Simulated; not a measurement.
# SnGe3O4: the cell at several levels of theory, part 2 of 2

The system is SnGe3O4 (litharge host), a generated structure that needn't be the ground state.

Plane waves. The steps go on from the part before.

## 3. Relaxation with r2SCAN+rVV10

The cell of step 2 is the starting point.

File input.yaml:

```yaml
crystal:
  lattice:
    - [3.9790692956, 0.0, 0.0]
    - [0.0, 6.669756002, 0.0]
    - [0.0, 0.0, 4.5403342943]
  atoms:
    - { symbol: Ge, position: [0.5, 0.7454138212, 0.771643094] }
    - { symbol: Sn, position: [0.0, 0.0, 0.2634390756] }
    - { symbol: O, position: [0.5, 0.0, 0.0178680456] }
    - { symbol: O, position: [0.0, 0.7381468454, -0.0387061126] }
    - { symbol: Ge, position: [0.5, 0.2545861788, 0.771643094] }
    - { symbol: Ge, position: [0.0, 0.5, 0.2199397216] }
    - { symbol: O, position: [0.5, 0.5, 0.0328791945] }
    - { symbol: O, position: [0.0, 0.2618531546, -0.0387061126] }
kpoints:
  mp_grid: { grid: [6, 4, 6] }
hamiltonian:
  xc: r2scan
  dispersion: rvv10
scf:
  occupations: { method: fermi_dirac, width: 0.02 }
relax:
  f_tol: 0.005
  cell: {}
output:
  write_density: true
  write_potential: true
  elf: true
  volumetric_format: npy
```

Run with:

```
$ dft run input.yaml --threads 4 --pin off --max-ram 6451MiB --backend cpu --events-out ev --progress --plain --runs-dir out
```

Output:

```text
Warning: RAYON_NUM_THREADS=4 ignored (pool sized by the plan → 4); use --threads N
[... 2 set-up lines as earlier in the session ...]
Pseudopotential: Ge, paw, valence charge 14, recommended cutoff 500 eV (meta_gga), Ge.paw
Pseudopotential: Sn, paw, valence charge 14, recommended cutoff 500 eV (meta_gga), Sn.paw
Pseudopotential: O, paw, valence charge 6, recommended cutoff 500 eV (meta_gga), O.paw
Functional definition: r2SCAN+rVV10
  parameter k0 = 0.174
  parameter k1 = 0.065
  parameter a1 = 4.9479
  exchange = r2scan_x(k0 = k0, k1 = k1, a1 = a1)
  correlation = r2scan_c + rvv10(11.95, 0.0093)
Crystal: 8 atoms, lattice volume = 120.498 Å³
Basis set: ecut = 500 eV, 3063 PW (Γ), exchange–correlation on 144×240×160 points (64 copies of the dense FFT grid, shifted against one another)
Bands: 48, of which v1, the nominal top of the filled ones, is band 40 counted from 1 (39 counted from 0)
[... 1 set-up line as earlier in the session ...]
Space group: Pmm2 (ITA 25), of the structure as read, at distance tolerance 4.9e-5 Å
k-points: 48 of 144 (time reversal used)
[... 4 set-up lines as earlier in the session ...]
rVV10 density: all electrons in the spheres
PAW frozen core: Ge, regenerated for the run's functional (the file was generated under x = pbe(κ = 0.804, μ = 0.2195149727645171), c = pbe(β = 0.06672455060314922))
PAW frozen core: Sn, regenerated for the run's functional (the file was generated under x = pbe(κ = 0.804, μ = 0.2195149727645171), c = pbe(β = 0.06672455060314922))
PAW frozen core: O, regenerated for the run's functional (the file was generated under x = pbe(κ = 0.804, μ = 0.2195149727645171), c = pbe(β = 0.06672455060314922))
PAW one-centre angular grid: Ge, 590 points (default); XC on 160 Gauss nodes
PAW one-centre angular grid: Sn, 590 points (default); XC on 249 of its mesh's 2787 points in the sphere
PAW one-centre angular grid: O, 302 points (default); XC on 160 Gauss nodes
[... 2 set-up lines as earlier in the session ...]
Functional: x = r2scan, c = r2scan + rvv10(b = 11.95, C = 0.0093); τ floored in thin density (d = 2e-4 eV/Å³)
SCF iter   1: F=—  HF=-21213.718033 eV  |F-HF|=—  |Δ(HF+E_count)|=         —  Δρ=7.89e-3  dr2=4.95e-2  dr2_τ=1.89e-1  ethr=1.77e-3  ⟨swp⟩=6.2  Hψ=8934  notcnv=0  defer=1
preconditioner: auto → Resta (q_TF=auto, 2.548 Å⁻¹)  ε∞=3.1  [insulator: Δε(μ)=0.651 eV  Ē_g=20.713 eV  σ=0.020 eV  W_gap=1.00  n_scr=36 (ndim 8)  ℏωp=30.3 eV  f_vac=0.019  D(μ)=0.00/eV (n_scr^D=0)  ε∞_Penn≈3.1]
SCF iter   2: F=—  HF=-21213.880026 eV  |F-HF|=—  |Δ(HF+E_count)|=   1.62e-1  Δρ=4.73e-3  dr2=2.37e-2  dr2_τ=6.36e-4  ethr=6.18e-5  ⟨swp⟩=2.4  Hψ=4897  notcnv=0  defer=142
SCF iter   3: F=—  HF=-21213.878946 eV  |F-HF|=—  |Δ(HF+E_count)|=   1.08e-3  Δρ=2.67e-3  dr2=4.97e-3  dr2_τ=5.96e-4  ethr=2.97e-5  ⟨swp⟩=2.0  Hψ=3205  notcnv=0  defer=142
SCF iter   4: F=—  HF=-21213.879296 eV  |F-HF|=—  |Δ(HF+E_count)|=   3.49e-4  Δρ=5.53e-4  dr2=2.56e-4  dr2_τ=6.04e-5  ethr=6.21e-6  ⟨swp⟩=2.9  Hψ=4252  notcnv=0  defer=142
SCF iter   5: F=—  HF=-21213.879238 eV  |F-HF|=—  |Δ(HF+E_count)|=   5.78e-5  Δρ=2.36e-4  dr2=5.61e-5  dr2_τ=3.98e-6  ethr=3.20e-7  ⟨swp⟩=2.0  Hψ=4082  notcnv=0  defer=142
SCF iter   6: F=—  HF=-21213.879240 eV  |F-HF|=—  |Δ(HF+E_count)|=   1.82e-6  Δρ=6.10e-5  dr2=4.45e-6  dr2_τ=3.30e-7  ethr=7.01e-8  ⟨swp⟩=2.0  Hψ=2992  notcnv=0  defer=142
SCF iter   7: F=—  HF=-21213.879241 eV  |F-HF|=—  |Δ(HF+E_count)|=   1.62e-6  Δρ=4.05e-5  dr2=1.80e-6  dr2_τ=1.73e-7  ethr=5.56e-9  ⟨swp⟩=2.0  Hψ=3050  notcnv=0  defer=142
SCF iter   8: F=-21213.879241 eV  HF=-21213.879241 eV  |F-HF|=5.31e-9  |Δ(HF+E_count)|=   2.25e-7  Δρ=9.33e-6  dr2=8.42e-8  dr2_τ=6.71e-9  ethr=1.25e-10  ⟨swp⟩=7.6  Hψ=14987  notcnv=0
SCF 1 converged in 8 iterations: F = -21213.879241 eV  dr2 = 8.42e-8
relax step   1: F+E_penalty+E_count = -21213.87924110 eV  Δ(F+E_penalty+E_count) = +0.000e0 eV  max|allowed force component| = 5.558e-1 eV/Å  Δτ_max = 0.0000 Å  P = -3.590 GPa  Ω = 120.498 Å³  (8 SCF iters, dr2 threshold 1.00e-7 eV, accepted)
Crystal: 8 atoms, lattice volume = 120.046 Å³
Basis set: ecut = 500 eV, 3051 PW (Γ), exchange–correlation on 144×240×160 points (64 copies of the dense FFT grid, shifted against one another)
rVV10 density: all electrons in the spheres
Initial density: handed on by an earlier stage of this run
Initial wavefunctions: those handed on with the density
iter 1 solved again at ethr=1.27e-5 eV; its pass at ethr=3.10e-3 eV (dr2=1.01e-2 eV) is discarded
SCF iter   1: F=—  HF=-21213.887509 eV  |F-HF|=—  |Δ(HF+E_count)|=         —  Δρ=3.46e-3  dr2=1.00e-2  dr2_τ=3.49e-2  ethr=1.27e-5  ⟨swp⟩=2.3  Hψ=12684  notcnv=0
preconditioner: auto → Resta (q_TF=auto, 2.550 Å⁻¹)  ε∞=3.1  [insulator: Δε(μ)=0.779 eV  Ē_g=20.859 eV  σ=0.020 eV  W_gap=1.00  n_scr=36 (ndim 8)  ℏωp=30.3 eV  f_vac=0.016  D(μ)=0.00/eV (n_scr^D=0)  ε∞_Penn≈3.1]
SCF iter   2: F=—  HF=-21213.924761 eV  |F-HF|=—  |Δ(HF+E_count)|=   3.73e-2  Δρ=2.07e-3  dr2=3.78e-3  dr2_τ=1.12e-4  ethr=1.25e-5  ⟨swp⟩=3.0  Hψ=4085  notcnv=0
SCF iter   3: F=—  HF=-21213.924780 eV  |F-HF|=—  |Δ(HF+E_count)|=   1.93e-5  Δρ=1.01e-3  dr2=1.10e-3  dr2_τ=1.44e-4  ethr=4.73e-6  ⟨swp⟩=2.0  Hψ=3646  notcnv=0
SCF iter   4: F=—  HF=-21213.924504 eV  |F-HF|=—  |Δ(HF+E_count)|=   2.77e-4  Δρ=2.63e-4  dr2=7.06e-5  dr2_τ=1.20e-5  ethr=1.38e-6  ⟨swp⟩=2.0  Hψ=4122  notcnv=0
SCF iter   5: F=—  HF=-21213.924508 eV  |F-HF|=—  |Δ(HF+E_count)|=   3.93e-6  Δρ=1.32e-4  dr2=1.43e-5  dr2_τ=7.04e-7  ethr=8.82e-8  ⟨swp⟩=2.0  Hψ=3443  notcnv=0
SCF iter   6: F=—  HF=-21213.924511 eV  |F-HF|=—  |Δ(HF+E_count)|=   3.60e-6  Δρ=3.48e-5  dr2=1.28e-6  dr2_τ=1.53e-7  ethr=1.79e-8  ⟨swp⟩=2.0  Hψ=3448  notcnv=0
SCF iter   7: F=-21213.924511 eV  HF=-21213.924511 eV  |F-HF|=1.86e-7  |Δ(HF+E_count)|=   1.74e-7  Δρ=1.56e-5  dr2=2.64e-7  dr2_τ=3.12e-8  ethr=1.00e-9  ⟨swp⟩=9.6  Hψ=16321  notcnv=0
SCF 2 converged in 7 iterations: F = -21213.924511 eV  dr2 = 2.64e-7
relax step   2: F+E_penalty+E_count = -21213.92451093 eV  Δ(F+E_penalty+E_count) = -4.527e-2 eV  max|allowed force component| = 1.424e-1 eV/Å  Δτ_max = 0.0413 Å  P = -0.943 GPa  Ω = 120.046 Å³  energy of the carried Pulay correction = +1.835e-4 eV  (7 SCF iters, dr2 threshold 8.00e-7 eV, accepted)
Crystal: 8 atoms, lattice volume = 117.425 Å³
Basis set: ecut = 500 eV, 2965 PW (Γ), exchange–correlation on 144×240×160 points (64 copies of the dense FFT grid, shifted against one another)
rVV10 density: all electrons in the spheres
iter 1 solved again at ethr=7.34e-6 eV; its pass at ethr=3.10e-3 eV (dr2=5.87e-3 eV) is discarded
SCF iter   1: F=—  HF=-21213.908804 eV  |F-HF|=—  |Δ(HF+E_count)|=         —  Δρ=2.72e-3  dr2=5.91e-3  dr2_τ=2.42e-2  ethr=7.34e-6  ⟨swp⟩=2.4  Hψ=10950  notcnv=0
preconditioner: auto → Resta (q_TF=auto, 2.559 Å⁻¹)  ε∞=3.1  [insulator: Δε(μ)=0.578 eV  Ē_g=20.903 eV  σ=0.020 eV  W_gap=1.00  n_scr=36 (ndim 8)  ℏωp=30.6 eV  f_vac=0.014  D(μ)=0.00/eV (n_scr^D=0)  ε∞_Penn≈3.1]
SCF iter   2: F=—  HF=-21213.931066 eV  |F-HF|=—  |Δ(HF+E_count)|=   2.23e-2  Δρ=1.45e-3  dr2=1.68e-3  dr2_τ=6.08e-5  ethr=7.34e-6  ⟨swp⟩=2.7  Hψ=3936  notcnv=0
SCF iter   3: F=—  HF=-21213.931079 eV  |F-HF|=—  |Δ(HF+E_count)|=   1.29e-5  Δρ=7.63e-4  dr2=5.91e-4  dr2_τ=8.13e-5  ethr=2.11e-6  ⟨swp⟩=2.0  Hψ=4221  notcnv=0
SCF iter   4: F=—  HF=-21213.930970 eV  |F-HF|=—  |Δ(HF+E_count)|=   1.09e-4  Δρ=1.43e-4  dr2=2.04e-5  dr2_τ=3.24e-6  ethr=7.38e-7  ⟨swp⟩=2.0  Hψ=3219  notcnv=0
SCF iter   5: F=—  HF=-21213.930986 eV  |F-HF|=—  |Δ(HF+E_count)|=   1.60e-5  Δρ=6.33e-5  dr2=4.28e-6  dr2_τ=2.57e-7  ethr=2.55e-8  ⟨swp⟩=2.0  Hψ=3102  notcnv=0
SCF iter   6: F=—  HF=-21213.930989 eV  |F-HF|=—  |Δ(HF+E_count)|=   2.12e-6  Δρ=4.43e-5  dr2=2.10e-6  dr2_τ=2.59e-7  ethr=5.35e-9  ⟨swp⟩=2.0  Hψ=3244  notcnv=0
SCF iter   7: F=-21213.930989 eV  HF=-21213.930988 eV  |F-HF|=4.43e-8  |Δ(HF+E_count)|=   1.49e-7  Δρ=9.49e-6  dr2=6.14e-8  dr2_τ=4.75e-9  ethr=1.00e-9  ⟨swp⟩=7.1  Hψ=15052  notcnv=0
SCF 3 converged in 7 iterations: F = -21213.930989 eV  dr2 = 6.14e-8
relax step   3: F+E_penalty+E_count = -21213.93098851 eV  Δ(F+E_penalty+E_count) = -6.478e-3 eV  max|allowed force component| = 1.169e-1 eV/Å  Δτ_max = 0.0274 Å  P = +0.239 GPa  Ω = 117.425 Å³  energy of the carried Pulay correction = +1.261e-3 eV  (7 SCF iters, dr2 threshold 8.00e-7 eV, accepted)
[... 11 lines left out ...]
relax step   4: F+E_penalty+E_count = -21213.93338605 eV  Δ(F+E_penalty+E_count) = -2.398e-3 eV  max|allowed force component| = 5.116e-2 eV/Å  Δτ_max = 0.0085 Å  P = -0.023 GPa  Ω = 118.311 Å³  energy of the carried Pulay correction = +8.941e-4 eV  (5 SCF iters, dr2 threshold 8.00e-7 eV, accepted)
[... 10 lines left out ...]
relax step   5: F+E_penalty+E_count = -21213.93389244 eV  Δ(F+E_penalty+E_count) = -5.064e-4 eV  max|allowed force component| = 1.752e-2 eV/Å  Δτ_max = 0.0022 Å  P = -0.035 GPa  Ω = 118.383 Å³  energy of the carried Pulay correction = +8.644e-4 eV  (5 SCF iters, dr2 threshold 1.64e-7 eV, accepted)
[... 12 lines left out ...]
relax step   6: F+E_penalty+E_count = -21213.93449601 eV  Δ(F+E_penalty+E_count) = -6.036e-4 eV  max|allowed force component| = 9.444e-3 eV/Å  Δτ_max = 0.0074 Å  P = -0.013 GPa  Ω = 118.489 Å³  energy of the carried Pulay correction = +8.207e-4 eV  (6 SCF iters, dr2 threshold 9.01e-8 eV, accepted)
[... 11 lines left out ...]
relax step   7: F+E_penalty+E_count = -21213.93453756 eV  Δ(F+E_penalty+E_count) = -4.155e-5 eV  max|allowed force component| = 3.871e-3 eV/Å  Δτ_max = 0.0030 Å  P = +0.004 GPa  Ω = 118.525 Å³  energy of the carried Pulay correction = +8.060e-4 eV  (7 SCF iters, dr2 threshold 5.57e-9 eV, accepted)
Basis set: ecut = 500 eV, 3001 PW (Γ), exchange–correlation on 144×216×160 points (64 copies of the dense FFT grid, shifted against one another)
rVV10 density: all electrons in the spheres
Initial wavefunctions: pseudopotential atomic-orbital guess (no wavefunctions were taken with the density)
iter 1 solved again at ethr=7.93e-8 eV; its pass at ethr=3.10e-3 eV (dr2=6.34e-5 eV) is discarded
SCF iter   1: F=—  HF=-21213.933719 eV  |F-HF|=—  |Δ(HF+E_count)|=         —  Δρ=6.75e-5  dr2=4.55e-7  dr2_τ=2.10e-6  ethr=7.93e-8  ⟨swp⟩=3.0  Hψ=14626  notcnv=0
preconditioner: auto → Resta (q_TF=auto, 2.555 Å⁻¹)  ε∞=3.1  [insulator: Δε(μ)=0.671 eV  Ē_g=20.899 eV  σ=0.020 eV  W_gap=1.00  n_scr=36 (ndim 8)  ℏωp=30.5 eV  f_vac=0.016  D(μ)=0.00/eV (n_scr^D=0)  ε∞_Penn≈3.1]
SCF iter   2: F=—  HF=-21213.933723 eV  |F-HF|=—  |Δ(HF+E_count)|=   3.11e-6  Δρ=3.48e-5  dr2=1.29e-7  dr2_τ=2.86e-7  ethr=5.69e-10  ⟨swp⟩=2.0  Hψ=4224  notcnv=0
SCF iter   3: F=—  HF=-21213.933724 eV  |F-HF|=—  |Δ(HF+E_count)|=   1.08e-6  Δρ=3.70e-6  dr2=3.27e-9  dr2_τ=2.94e-9  ethr=1.61e-10  ⟨swp⟩=2.0  Hψ=3274  notcnv=0
SCF iter   4: F=—  HF=-21213.933724 eV  |F-HF|=—  |Δ(HF+E_count)|=   8.61e-9  Δρ=8.64e-7  dr2=4.07e-10  dr2_τ=7.48e-11  ethr=4.08e-12  ⟨swp⟩=2.0  Hψ=4224  notcnv=0
SCF iter   5: F=—  HF=-21213.933724 eV  |F-HF|=—  |Δ(HF+E_count)|=  1.67e-10  Δρ=3.51e-7  dr2=8.96e-11  dr2_τ=1.41e-11  ethr=1.00e-12  ⟨swp⟩=7.0  Hψ=10562  notcnv=0
SCF iter   6: F=-21213.933724 eV  HF=-21213.933724 eV  |F-HF|=0.00e0  |Δ(HF+E_count)|=  3.64e-12  Δρ=8.83e-8  dr2=7.46e-12  dr2_τ=1.20e-12  ethr=1.00e-12  ⟨swp⟩=6.2  Hψ=9926  notcnv=0
SCF 8 converged in 6 iterations: F = -21213.933724 eV  dr2 = 7.46e-12
relax step   8: F+E_penalty+E_count = -21213.93372364 eV  Δ(F+E_penalty+E_count) = +8.139e-4 eV  max|allowed force component| = 3.765e-3 eV/Å  Δτ_max = 0.0000 Å  P = +0.008 GPa  Ω = 118.525 Å³  stress off target by 1.38e-2 GPa  SCF on the basis re-selected at this cell (its energy is not comparable with the rows above)  (6 SCF iters)
basis re-selected at this cell: Δ(F+E_penalty+E_count) = +8.139e-4 eV, ΔP = +0.003 GPa vs the last step (what re-selecting the basis moved, of the pressure what is left beyond the Pulay correction that the steps carried, after the strain that the cell walked since its last selection, with what the two solves' SCF thresholds leave and, on support functions, any second-order correction that the steps lacked; it is no measure of the basis error at this ecutwfc). The dense FFT grid was sized anew with the basis: this SCF ran on 36×54×40 points, the steps before it on 36×60×40, so part of this shift can come from that change (see relax.cell in the input reference). This SCF's stress stands 1.38e-2 GPa from its target on what of the cell is left free (relax.cell.stress_tol is 5.00e-2 GPa) and its largest allowed force component is 3.77e-3 eV/Å (relax.f_tol is 5.00e-3 eV/Å): within both
SCF converged after 6 iterations
Free energy (F): -21213.933724 eV
Harris-Foulkes:  -21213.933724 eV  (|F-HF|=0.00e0)
Internal energy: -21213.933724 eV  (E = F + TS)
E sigma→0 (E₀):  -21213.933724 eV
Fermi energy:    9.599935 eV
--- Per-component energies (eV) ---
  E_band       = -582.631727
  E_kinetic    = 1223.502551
  E_local      = -9621.679383  (includes V_loc(G=0)·N_el)
  E_nonlocal   = 1410.616805
  E_hartree    = 4279.367726
  E_xc         = -868.625674
  E_vxc        = -727.544035  (∫ρ·V_xc dr)
  E_paw        = -10892.663158  (= ΣΔE_a)
  E_vpaw       = -1470.907975  (= ΣTr[D̂ρ^β])
  E_aug_tail   = 0.003148  (compensation charges beyond the density's cutoff)
  E_vtau       = 44.641854  (kinetic-family band-sum trace: ∫τ·v_τ [+ j·A + Jᵃ·Aᵃ] dr)
  E_ewald      = -6741.805997
  E_core_change = -2.649741  (= ΣΔE_core)
  E_smearing   = -0.000000  (= −TS)
  E_closure    = 0.000000  (closes the sum)
  Σ components = -21213.933724   (vs F -21213.933724, Δ=0.00e0)
--- Forces (eV/Å), atoms counted from 1 ---
  atom   1  Ge    -0.00000000    -0.00130594    -0.00076940
  atom   2  Sn     0.00000000    -0.00000000    -0.00088833
  atom   3  O      0.00000000    -0.00000000     0.00144118
  atom   4  O      0.00000000    -0.00058726     0.00178581
  atom   5  Ge    -0.00000000     0.00130594    -0.00076940
  atom   6  Ge     0.00000000    -0.00000000     0.00117802
  atom   7  O      0.00000000    -0.00000000    -0.00376529
  atom   8  O      0.00000000     0.00058726     0.00178581
  max |Σ_I F_I| component: 1.59e-6 eV/Å
--- Stress (GPa, compression-positive) ---
        0.013772      -0.000000      -0.000000
       -0.000000      -0.002614       0.000000
       -0.000000       0.000000       0.011984
  P = ⅓ Tr σ = 0.0077 GPa (0.077 kbar)
--- Band table (eV; the first three rows and the last of 48) ---
  k-point 0: bands = ["-16.4308", "-16.3802", "-16.3497", "-16.2955", "-16.2796", "-16.2522", "-16.2474", "-16.2429", "-16.2217", "-16.1953", "-16.1497", "-16.0931", "-16.0697", "-16.0060", "-15.9567", "-13.2651", "-13.1747", "-12.9794", "-12.9753", "-12.9190", "-12.8751", "-11.2334", "-10.9597", "-9.9873", "0.2750", "0.4023", "1.2928", "1.3352", "2.2736", "2.8189", "3.3481", "3.4354", "3.4492", "3.6567", "5.0663", "5.6253", "6.0785", "6.7532", "6.9573", "8.9814", "11.9061", "12.3749", "12.7520", "13.7116", "14.0394", "14.6372", "15.4662", "15.8588"]
  k-point 1: bands = ["-16.4303", "-16.3813", "-16.3501", "-16.2957", "-16.2796", "-16.2521", "-16.2471", "-16.2433", "-16.2214", "-16.1950", "-16.1497", "-16.0933", "-16.0694", "-16.0062", "-15.9566", "-13.2633", "-13.1792", "-12.9755", "-12.9751", "-12.9197", "-12.8680", "-11.2284", "-10.9472", "-9.9878", "-0.1951", "0.4196", "1.1842", "1.3644", "2.8190", "3.0632", "3.2300", "3.2438", "3.4432", "3.6716", "5.0790", "5.6204", "6.0585", "6.9768", "7.1525", "8.8770", "11.9529", "12.0041", "12.7081", "12.8144", "14.1573", "15.3150", "15.4542", "15.5800"]
  k-point 2: bands = ["-16.4292", "-16.3834", "-16.3508", "-16.2961", "-16.2795", "-16.2521", "-16.2466", "-16.2441", "-16.2208", "-16.1945", "-16.1497", "-16.0939", "-16.0689", "-16.0067", "-15.9564", "-13.2597", "-13.1882", "-12.9748", "-12.9685", "-12.9210", "-12.8528", "-11.2183", "-10.9222", "-9.9888", "-0.8159", "0.4565", "1.1643", "1.4244", "2.7229", "2.8528", "2.9981", "3.4591", "3.7021", "4.2430", "5.4516", "5.6185", "6.0155", "7.3096", "7.4423", "8.2904", "11.4444", "11.9958", "12.2959", "12.7824", "13.9896", "14.8623", "15.0408", "15.2526"]
  k-point 47: bands = ["-16.3788", "-16.3755", "-16.2952", "-16.2911", "-16.2898", "-16.2862", "-16.2783", "-16.2750", "-16.2037", "-16.2025", "-16.1365", "-16.0854", "-16.0735", "-16.0235", "-15.9516", "-13.2127", "-13.2067", "-13.0978", "-12.9890", "-12.8628", "-11.4597", "-11.1837", "-11.1582", "-11.1077", "-0.3752", "-0.3620", "-0.2403", "0.6935", "2.4214", "2.5919", "2.6119", "2.8546", "5.4889", "5.7743", "5.8252", "5.8494", "7.1091", "7.1180", "7.1262", "7.5394", "12.6918", "13.0697", "13.3208", "13.3672", "13.7024", "13.7915", "13.8516", "14.2470"]
--- Relaxed structure (7 steps of the walk, 7 accepted, 1 SCFs on fresh bases) ---
  F+E_penalty+E_count = -21213.93372364 eV   max|allowed force component| = 3.765e-3 eV/Å   (the final SCF, on the basis selected at the relaxed cell)
  cell:  # Å, volume = 118.5245 Å³
    - [3.9617537533990927, 5.707028251248653e-18, 1.745479493102814e-34]
    - [9.566178195097143e-18, 6.5264515418962095, 4.746282033006864e-33]
    - [1.9916869533525114e-34, 3.2309588354385184e-33, 4.583990432526173]
  atoms:
    - { symbol: Ge, position: [0.5, 0.7458592883625756, 0.7759873318919153] }
    - { symbol: Sn, position: [7.508025522529499e-34, 6.60379678717105e-21, 0.2595137582023806] }
    - { symbol: O, position: [0.5, 6.603796787171111e-21, 0.019938658414730286] }
    - { symbol: O, position: [1.0338704875656126e-20, 0.7380357342966797, -0.039254620907558664] }
    - { symbol: Ge, position: [0.5, 0.2541407116374247, 0.7759873318919153] }
    - { symbol: Ge, position: [-2.03372914772005e-34, 0.5000000000000001, 0.2144282251276164] }
    - { symbol: O, position: [0.5, 0.5000000000000001, 0.03265393638655973] }
    - { symbol: O, position: [-1.0338704875657278e-20, 0.26196426570332076, -0.039254620907558664] }
```

Run time: 2.4 min. Hardware: 4 threads of Arm Neoverse V2, shared host; peak memory 0.9 GiB.

Ionic steps:

```csv
step,energy change (meV/atom),largest force (eV/Å),pressure (GPa),volume (Å³/atom)
1,0.0,0.5558,-3.59,15.062
2,-5.7,0.1424,-0.94,15.006
3,-6.5,0.1169,0.24,14.678
4,-6.8,0.0512,-0.02,14.789
5,-6.8,0.0175,-0.03,14.798
6,-6.9,0.0094,-0.01,14.811
7,-6.9,0.0039,0.00,14.816
8,-6.8,0.0038,0.01,14.816
```

Step 8 solves the same cell on a plane-wave basis chosen anew, so the energy can jump there without a move.

The table lists every geometry solved, with passes on a fresh basis, whose energies don't compare exactly with the rows above.

|  | before | after | change |
| --- | --- | --- | --- |
| a (Å) | 3.979 | 3.962 | -0.44 % |
| b (Å) | 6.670 | 6.526 | -2.15 % |
| c (Å) | 4.540 | 4.584 | +0.96 % |
| volume (Å³/atom) | 15.062 | 14.816 | -1.64 % |
| shortest distance (Å) | 1.975 | 1.941 | -1.76 % |
| space group | Pmm2 | Pmm2 | same |

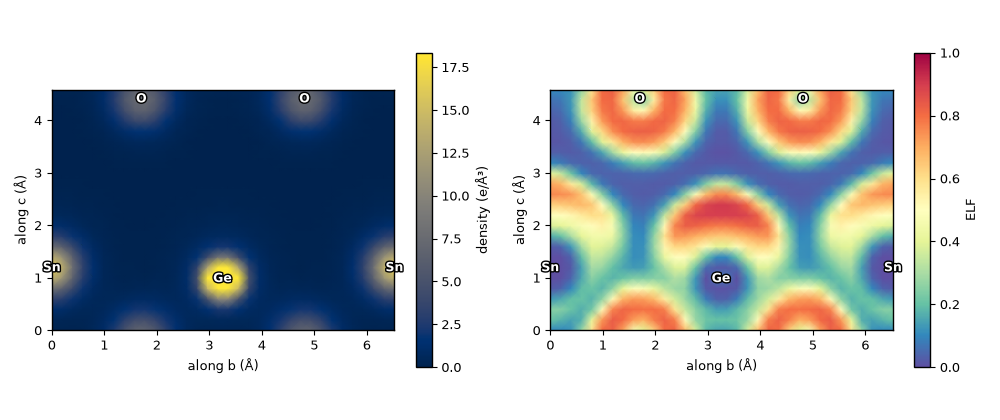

Density (left) and ELF (right) in a lattice plane of the grid's cell (edges 6.53 and 4.58 Å, at 0.000 of the third edge), which holds Sn and O and Ge. Only atoms in the plane are labelled; the density scale stops at 18.34 e/Å³. Both are smooth fields of the valence electrons: close to the nuclei they are not physical.

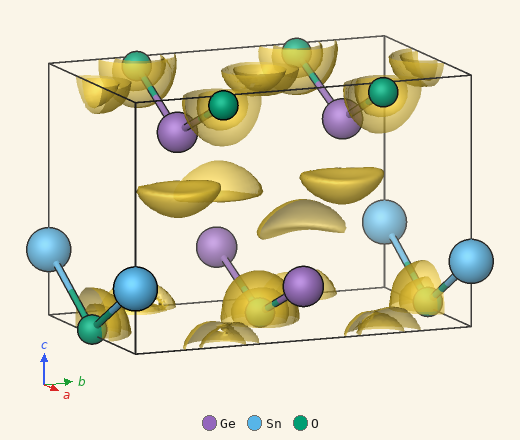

Surface of ELF = 0.79, drawn in one cell.

The highest ELF values outside the cores: 0.90 beside Ge, off the lines to its neighbours, 1.4 Å from Ge; 0.85 in the shell around O, 0.7 Å from O; 0.76 beside Sn, off the lines to its neighbours, 1.4 Å from Sn.

## 4. The cells side by side

What follows sums up all 2 parts.

| level | a (Å) | b (Å) | c (Å) | volume (Å³/atom) | space group | SCF geometries |
| --- | --- | --- | --- | --- | --- | --- |
| PBE-D3(BJ) | 3.979 | 6.670 | 4.540 | 15.062 | Pmm2 | 20 |
| r2SCAN+rVV10 | 3.962 | 6.526 | 4.584 | 14.816 | Pmm2 | 8 |

From the start to the first minimum the volume moved by -4.5 %. r2SCAN+rVV10 gives the smallest cell and PBE-D3(BJ) the largest; they differ by 1.7 % in volume, a mean of 0.6 % in length.
